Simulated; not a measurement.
Geometry relaxation of Si2H7ClO (part 1 of 2)

- system: Si2H7ClO
- method: RKS PBE-D4/def2-SVP

The input holds or restrains some coordinates. It belongs to a series of runs on one base structure; here: pulled along the bonds that form and break, towards end B. Figures and captions count atoms from 1; the log counts them from 0 in places.

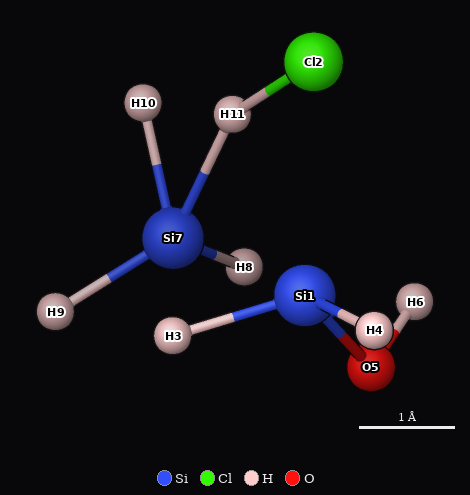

Figure 1. The starting structure (ball-and-stick view, seen at a tilt; atoms are numbered from 1 in the order of the input).

## Input file
```yaml
crystal:
  periodic: [false, false, false]
  atoms:
    - { symbol: Si, position_ang: [0.0, 0.0, 0.0] }
    - { symbol: Cl, position_ang: [0.0, 0.0, 2.48] }
    - { symbol: H, position_ang: [1.3768, 0.0, -0.4862] }
    - { symbol: H, position_ang: [-0.6877, 1.1914, -0.4862] }
    - { symbol: O, position_ang: [-0.7913, -1.3709, -0.5594] }
    - { symbol: H, position_ang: [-1.2459, -1.8365, 0.2129] }
    - { symbol: Si, position_ang: [1.3153, -1.9973, 0.7946] }
    - { symbol: H, position_ang: [0.4966, -3.1999, 0.6724] }
    - { symbol: H, position_ang: [2.5185, -2.1437, -0.0193] }
    - { symbol: H, position_ang: [1.6939, -1.807, 2.1918] }
    - { symbol: H, position_ang: [0.7781, -1.1815, 2.0335] }
basis:
  gaussian: { orbitals: def2-SVP }
hamiltonian:
  xc: pbe
  dispersion: d4
relax:
  f_tol: 0.15
  max_steps: 25
  restrain:
    - { distance: [0, 6], at: 2.22, k: 30.0 }
    - { distance: [10, 1], at: 1.37, k: 30.0 }
    - { distance: [0, 1], at: 3.33, k: 30.0 }
    - { distance: [10, 6], at: 2.66, k: 30.0 }
output:
  orbitals: {}
```

Machine: 2 threads of Arm Neoverse V1, 24 GiB of memory available, shared host.

Launch command:
```bash
dft run input.yaml --threads 2 --pin off --max-ram 3072MiB --backend cpu --events-out ev --progress --plain --runs-dir out
```

## What the program printed
```
The last accepted step is kept in [file] (removed where the run ends without a failure and the disk answers)
Engine: dft, aarch64-unknown-linux-gnu
Functional definition: PBE
  parameter kappa = 0.804
  parameter beta = 0.06672455060314922
  exchange = pbe_x(kappa = kappa, mu = beta*pi^2/3)
  correlation = pbe_c(beta = beta)
1136 factors; their error is unknown
mean field evaluation 1: about -30402.7469 eV, gradient 5.4e1 eV
mean field evaluation 2: about -30328.8168 eV, gradient 1.7e2 eV
mean field evaluation 4: about -30408.4543 eV, gradient 1.2e1 eV
mean field evaluation 8: about -30408.9151 eV, gradient 2.8e-1 eV
mean field evaluation 16: about -30408.8356 eV, gradient 3.8e-4 eV
mean field -30408.83562567 eV, -1117.5040973943 hartree, gradient 2.7e-5 eV, S^2 0.000000; 0 other end points of the search recorded, 0 dependent functions left out
the calculation of the forces begins
reference -30408.83566091 eV, -1117.5040986893 hartree; 30, 30 occupied and 73, 73 virtual orbitals, 1136 factors
relax step   1: F+E_penalty+E_count = -30409.12132690 eV  Δ(F+E_penalty+E_count) = +0.000e0 eV  max|allowed force component| = 2.793e0 eV/Å  E_restraint = 29.95322652 eV  max|allowed force component, restraints' pulls added| = 3.081e1 eV/Å  Δτ_max = 0.0000 Å  (29 SCF iters, accepted)
  distance Si 0 - Si 6 = 2.5200 Å
  distance H 10 - Cl 1 = 1.4835 Å
  distance Si 0 - Cl 1 = 2.4800 Å
  distance H 10 - Si 6 = 1.5777 Å
these checks for a lower state are left out or cut short: starts, cluster_reference, orbital_swaps, neighbouring_geometries, increment
1136 factors; their error is unknown
mean field -30409.52775611 eV, -1117.5295327188 hartree, gradient 9.5e-6 eV, S^2 0.000000; 0 other end points of the search recorded, 0 dependent functions left out
[... from here on the field's lines of each further geometry are left out, up to the last ...]
relax step   2: F+E_penalty+E_count = -30409.80594361 eV  Δ(F+E_penalty+E_count) = -6.846e-1 eV  max|allowed force component| = 2.566e0 eV/Å  E_restraint = 13.96475050 eV  max|allowed force component, restraints' pulls added| = 1.903e1 eV/Å  Δτ_max = 0.1947 Å  (35 SCF iters, accepted)
relax step   3: F+E_penalty+E_count = -30409.87518993 eV  Δ(F+E_penalty+E_count) = -6.925e-2 eV  max|allowed force component| = 4.355e0 eV/Å  E_restraint = 5.01850845 eV  max|allowed force component, restraints' pulls added| = 1.110e1 eV/Å  Δτ_max = 0.1947 Å  (34 SCF iters, accepted)
relax step   4: F+E_penalty+E_count = -30410.25643846 eV  Δ(F+E_penalty+E_count) = -3.812e-1 eV  max|allowed force component| = 4.723e0 eV/Å  E_restraint = 1.04586129 eV  max|allowed force component, restraints' pulls added| = 4.878e0 eV/Å  Δτ_max = 0.1945 Å  (29 SCF iters, accepted)
relax step   5: F+E_penalty+E_count = -30411.29872629 eV  Δ(F+E_penalty+E_count) = -1.042e0 eV  max|allowed force component| = 3.572e0 eV/Å  E_restraint = 0.11471858 eV  max|allowed force component, restraints' pulls added| = 1.914e0 eV/Å  Δτ_max = 0.1945 Å  (29 SCF iters, accepted)
relax step   6: F+E_penalty+E_count = -30412.07226838 eV  Δ(F+E_penalty+E_count) = -7.735e-1 eV  max|allowed force component| = 1.682e0 eV/Å  E_restraint = 0.06031213 eV  max|allowed force component, restraints' pulls added| = 7.738e-1 eV/Å  Δτ_max = 0.1949 Å  (27 SCF iters, accepted)
relax step   7: F+E_penalty+E_count = -30412.49058437 eV  Δ(F+E_penalty+E_count) = -4.183e-1 eV  max|allowed force component| = 1.375e0 eV/Å  E_restraint = 0.05253371 eV  max|allowed force component, restraints' pulls added| = 5.917e-1 eV/Å  Δτ_max = 0.1998 Å  (28 SCF iters, accepted)
relax step   8: F+E_penalty+E_count = -30412.80575453 eV  Δ(F+E_penalty+E_count) = -3.152e-1 eV  max|allowed force component| = 1.257e0 eV/Å  E_restraint = 0.05080588 eV  max|allowed force component, restraints' pulls added| = 6.198e-1 eV/Å  Δτ_max = 0.1999 Å  (26 SCF iters, accepted)
relax step   9: F+E_penalty+E_count = -30413.00635509 eV  Δ(F+E_penalty+E_count) = -2.006e-1 eV  max|allowed force component| = 1.181e0 eV/Å  E_restraint = 0.04534322 eV  max|allowed force component, restraints' pulls added| = 2.423e-1 eV/Å  Δτ_max = 0.1998 Å  (27 SCF iters, accepted)
relax step  10: F+E_penalty+E_count = -30413.09225524 eV  Δ(F+E_penalty+E_count) = -8.590e-2 eV  max|allowed force component| = 1.230e0 eV/Å  E_restraint = 0.03673267 eV  max|allowed force component, restraints' pulls added| = 1.053e0 eV/Å  Δτ_max = 0.1934 Å  (28 SCF iters, accepted)
relax step  11: F+E_penalty+E_count = -30413.17076109 eV  Δ(F+E_penalty+E_count) = -7.851e-2 eV  max|allowed force component| = 1.168e0 eV/Å  E_restraint = 0.03753092 eV  max|allowed force component, restraints' pulls added| = 6.702e-1 eV/Å  Δτ_max = 0.1946 Å  (26 SCF iters, accepted)
relax step  12: F+E_penalty+E_count = -30413.23673518 eV  Δ(F+E_penalty+E_count) = -6.597e-2 eV  max|allowed force component| = 1.060e0 eV/Å  E_restraint = 0.04194110 eV  max|allowed force component, restraints' pulls added| = 2.492e-1 eV/Å  Δτ_max = 0.1922 Å  (26 SCF iters, accepted)
relax step  13: F+E_penalty+E_count = -30413.28917300 eV  Δ(F+E_penalty+E_count) = -5.244e-2 eV  max|allowed force component| = 9.348e-1 eV/Å  E_restraint = 0.04167573 eV  max|allowed force component, restraints' pulls added| = 1.733e-1 eV/Å  Δτ_max = 0.1943 Å  (28 SCF iters, accepted)
relax step  14: F+E_penalty+E_count = -30413.31155974 eV  Δ(F+E_penalty+E_count) = -2.239e-2 eV  max|allowed force component| = 1.123e0 eV/Å  E_restraint = 0.03451816 eV  max|allowed force component, restraints' pulls added| = 6.117e-1 eV/Å  Δτ_max = 0.1975 Å  (27 SCF iters, accepted)
relax step  15: F+E_penalty+E_count = -30413.32885615 eV  Δ(F+E_penalty+E_count) = -1.730e-2 eV  max|allowed force component| = 1.013e0 eV/Å  E_restraint = 0.03670779 eV  max|allowed force component, restraints' pulls added| = 4.153e-1 eV/Å  Δτ_max = 0.1934 Å  (25 SCF iters, accepted)
relax step  16: F+E_penalty+E_count = -30413.33876974 eV  Δ(F+E_penalty+E_count) = -9.914e-3 eV  max|allowed force component| = 1.198e0 eV/Å  E_restraint = 0.04328654 eV  max|allowed force component, restraints' pulls added| = 4.277e-1 eV/Å  Δτ_max = 0.2000 Å  (27 SCF iters, accepted)
relax step  17: F+E_penalty+E_count = -30413.35185167 eV  Δ(F+E_penalty+E_count) = -1.308e-2 eV  max|allowed force component| = 9.535e-1 eV/Å  E_restraint = 0.03700441 eV  max|allowed force component, restraints' pulls added| = 3.674e-1 eV/Å  Δτ_max = 0.0982 Å  (26 SCF iters, accepted)
relax step  18: F+E_penalty+E_count = -30413.36149774 eV  Δ(F+E_penalty+E_count) = -9.646e-3 eV  max|allowed force component| = 9.274e-1 eV/Å  E_restraint = 0.03805534 eV  max|allowed force component, restraints' pulls added| = 2.384e-1 eV/Å  Δτ_max = 0.0737 Å  (27 SCF iters, accepted)
the calculation of the forces begins
reference -30413.11986390 eV, -1117.6615402454 hartree; 30, 30 occupied and 73, 73 virtual orbitals, 1136 factors
relax step  19: F+E_penalty+E_count = -30413.37794201 eV  Δ(F+E_penalty+E_count) = -1.644e-2 eV  max|allowed force component| = 8.696e-1 eV/Å  E_restraint = 0.03687358 eV  max|allowed force component, restraints' pulls added| = 1.437e-1 eV/Å  Δτ_max = 0.1993 Å  (32 SCF iters, accepted)
  distance Si 0 - Si 6 = 2.2628 Å
  distance H 10 - Cl 1 = 1.3466 Å
  distance Si 0 - Cl 1 = 3.3386 Å
  distance H 10 - Si 6 = 2.6575 Å
1136 factors; their error is unknown
mean field evaluation 160: about -30413.1198 eV, gradient 1.2e-1 eV
```

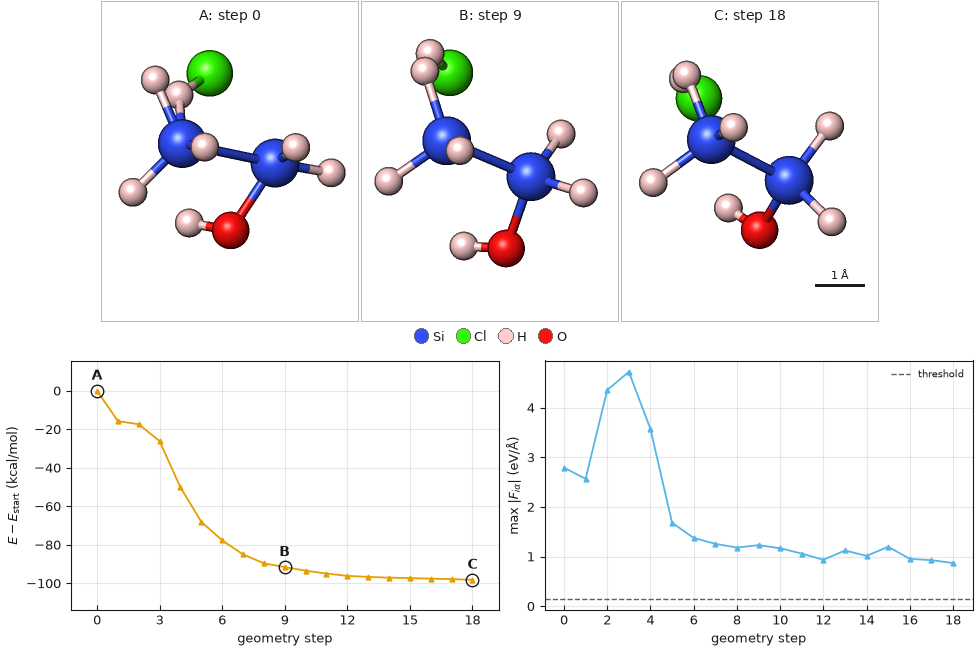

Figure 2. Frames of the restrained relaxation (ball-and-stick view, seen at a tilt) above the curves, on which the letters mark them (the first geometry is step 0 here and step 1 in the log).

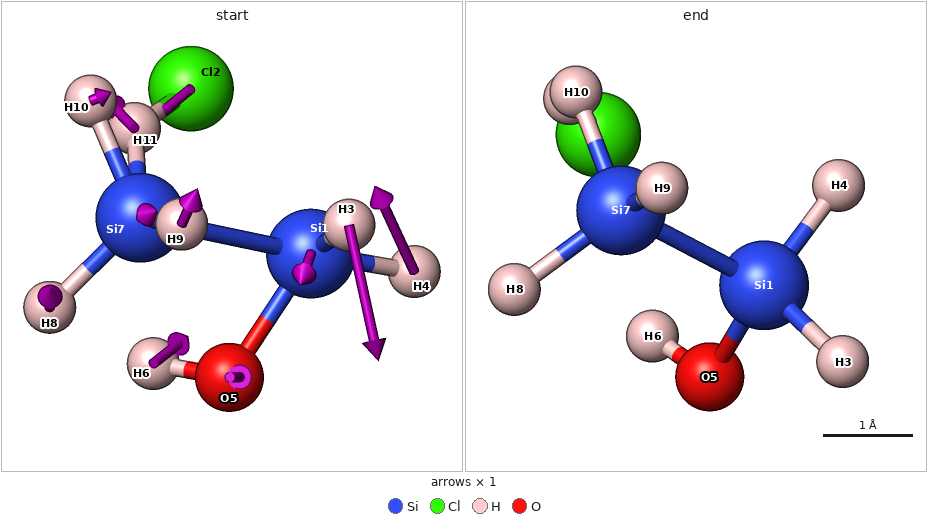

Figure 3. Before (left) and after (right) the restrained relaxation, at one scale (ball-and-stick view, seen at a tilt). The pink arrows give the displacements, at true length. The energy falls by 98.2 kcal/mol in 18 geometry steps. Largest force component: 2.8 eV/Å at the start, 0.87 eV/Å at the end. The largest move after the best rigid fit is that of H3, 1.58 Å. Largest moves by element: H 1.58 Å, Cl 1.09 Å, Si 0.67 Å, O 0.67 Å. Among the contacts that change: Si7–H11 1.578 → 2.657 Å, Si1–Si7 2.520 → 2.263 Å, Cl2–H11 1.483 → 1.347 Å, Si7–H10 1.460 → 1.523 Å. Bonds break: Si7–H11 (1.58 → 2.66 Å). Among the angles that change: H4–Si1–Si7 176.6° → 109.2°, H3–Si1–Si7 67.2° → 107.8°, O5–Si1–Si7 72.8° → 112.3°. (Atoms are counted from 1 in the order of the input.)

```
mean field -30413.11982772 eV, -1117.6615389156 hartree, gradient 1.0e-5 eV, S^2 0.000000; 1 other end points of the search recorded, 0 dependent functions left out
the calculation of the forces begins
reference -30413.11986390 eV, -1117.6615402454 hartree; 30, 30 occupied and 73, 73 virtual orbitals, 1136 factors
Total energy: -30413.37797820 eV, -1117.6710257708 hartree
Atom 0 at     0.334372    -0.465604    -0.421305 Å, force    -0.561064     0.869604    -0.844793 eV/Å
Atom 1 at    -1.005823    -0.427584     2.636263 Å, force     0.653740    -0.379277     0.330170 eV/Å
Atom 2 at     0.790528    -0.437639    -1.854066 Å, force     0.010284    -0.022540     0.005160 eV/Å
Atom 3 at     0.553827     0.913854     0.153517 Å, force     0.002658    -0.007830    -0.019751 eV/Å
Atom 4 at    -1.272889    -0.951327    -0.490293 Å, force    -0.036450    -0.033215    -0.019258 eV/Å
Atom 5 at    -1.638296    -1.065709     0.408241 Å, force    -0.050909     0.027915     0.028329 eV/Å
Atom 6 at     1.632343    -1.949812     0.688898 Å, force     0.739469    -0.843674     0.601192 eV/Å
Atom 7 at     1.042386    -3.335072     0.660220 Å, force    -0.003184    -0.005617    -0.023888 eV/Å
Atom 8 at     3.042937    -2.018592     0.163921 Å, force     0.013990     0.009044     0.005772 eV/Å
Atom 9 at     1.767619    -1.602379     2.165165 Å, force    -0.032806     0.019487     0.035499 eV/Å
Atom 10 at     0.207296    -1.005538     2.723538 Å, force    -0.735729     0.366103    -0.098432 eV/Å
Dipole moment:     0.208656    -0.079798     0.303911 e Å
```

## Trajectory as extended XYZ (Å, eV, eV/Å), 19 frames, from step=1 to step=19
```
11
Properties=species:S:1:pos:R:3:forces:R:3 step=1 energy=-30409.12133
Si    0.0000    0.0000    0.0000    1.5533  -2.1245   0.7582
Cl    0.0000    0.0000    2.4800   -1.9740   2.7928   1.2960
H     1.3768    0.0000   -0.4862    0.5445   1.2889  -0.9168
H    -0.6877    1.1914   -0.4862   -0.7037   0.7918   0.4693
O    -0.7913   -1.3709   -0.5594   -2.5149  -0.4146  -0.1412
H    -1.2459   -1.8365    0.2129    0.7365   0.5818  -1.3554
Si    1.3153   -1.9973    0.7946    0.2407  -1.4422  -2.4710
H     0.4966   -3.1999    0.6724   -0.1493  -1.0572   0.4555
H     2.5185   -2.1437   -0.0193    0.8493  -0.0905  -0.1908
H     1.6939   -1.8070    2.1918    1.4210  -1.1577   1.7313
H     0.7781   -1.1815    2.0335   -0.0034   0.8315   0.3648
11
Properties=species:S:1:pos:R:3:forces:R:3 step=2 energy=-30409.80594
Si    0.0471   -0.0598   -0.1137    0.3218  -0.8380   1.3725
Cl   -0.0229    0.0329    2.6611   -0.6927   0.7798   0.6972
H     1.3979    0.0106   -0.5055    1.5765   1.3179  -1.9581
H    -0.6905    1.1916   -0.4799   -0.1151   0.1280   0.6028
O    -0.8226   -1.3897   -0.5807   -2.5665  -0.9374  -1.1868
H    -1.2413   -1.8331    0.2066    0.5763   0.3991  -0.9515
Si    1.3336   -2.0328    0.6479   -1.4660   0.8161   2.2033
H     0.4938   -3.2165    0.6725   -0.2152  -1.1610   0.1378
H     2.5439   -2.1488   -0.0358    2.0402  -0.3775  -1.1441
H     1.6988   -1.8221    2.1754    0.4577  -0.7363  -0.3190
H     0.7164   -1.0776    2.1862    0.0829   0.6093   0.5458
11
Properties=species:S:1:pos:R:3:forces:R:3 step=3 energy=-30409.87519
Si    0.0870   -0.1224   -0.2056   -0.6699   0.5503   1.8553
Cl   -0.0392    0.0515    2.8041   -0.6942   0.7822   0.5105
H     1.4249    0.0267   -0.5406    2.1459   1.3175  -2.4071
H    -0.6854    1.1853   -0.4701    0.3171  -0.4875   0.6290
O    -0.8558   -1.4066   -0.6056   -2.6103  -1.1054  -1.8459
H    -1.2360   -1.8309    0.1979    0.3958   0.1622  -0.5772
Si    1.3269   -2.0428    0.5261   -1.6989   1.0112   4.3552
H     0.4911   -3.2302    0.6718   -0.1451  -1.0519  -0.0878
H     2.5744   -2.1551   -0.0551    2.3715  -0.4624  -1.3806
H     1.6968   -1.8271    2.1557    0.1317  -0.5542  -1.2389
H     0.6695   -0.9938    2.3555    0.4565  -0.1621   0.1875
11
Properties=species:S:1:pos:R:3:forces:R:3 step=4 energy=-30410.25644
Si    0.1208   -0.1822   -0.2562   -0.9236   1.1470   1.5785
Cl   -0.0772    0.0990    2.9363   -0.4912   0.5282   0.2282
H     1.4646    0.0607   -0.6161    1.5953   1.1671  -2.2853
H    -0.6677    1.1607   -0.4508    0.5391  -0.7793   0.6377
O    -0.9130   -1.4145   -0.6508   -2.1705  -0.7089  -1.7543
H    -1.2312   -1.8374    0.1765    0.2666   0.0245  -0.4710
Si    1.3099   -2.0411    0.4552   -0.7800   0.3927   4.7227
H     0.4916   -3.2526    0.6651   -0.0205  -0.7467  -0.2214
H     2.6121   -2.1656   -0.0806    1.5745  -0.3753  -1.0364
H     1.6986   -1.8379    2.1161   -0.0471  -0.3437  -1.3817
H     0.6460   -0.9345    2.5393    0.4574  -0.3057  -0.0171
11
Properties=species:S:1:pos:R:3:forces:R:3 step=5 energy=-30411.29873
Si    0.1611   -0.2423   -0.2410   -0.9460   1.2247   0.1890
Cl   -0.1410    0.1730    3.0321    0.4007  -0.6301  -0.1872
H     1.4780    0.1298   -0.7899    0.3734   0.4625  -1.4864
H    -0.6224    1.1067   -0.3860    0.5464  -0.6259   0.7770
O    -1.0006   -1.3792   -0.7279   -0.8856  -0.2591  -0.6003
H    -1.2298   -1.8633    0.1036    0.1306   0.0843  -0.7695
Si    1.3143   -2.0491    0.5071    0.1994  -0.1300   3.5717
H     0.5026   -3.2961    0.6441    0.0346  -0.3307  -0.1991
H     2.6287   -2.1844   -0.1184    0.5495  -0.2337  -0.5601
H     1.7091   -1.8502    2.0818   -0.0520  -0.2224  -0.9262
H     0.6543   -0.8903    2.7285   -0.3510   0.6603   0.1912
```

Time and hardware: the PBE-D4/def2-SVP relaxation behind this (11 atoms in its input) took 43 s (wall time) on 2 threads of Arm Neoverse V1. The machine was shared with other jobs. The program was a development build.
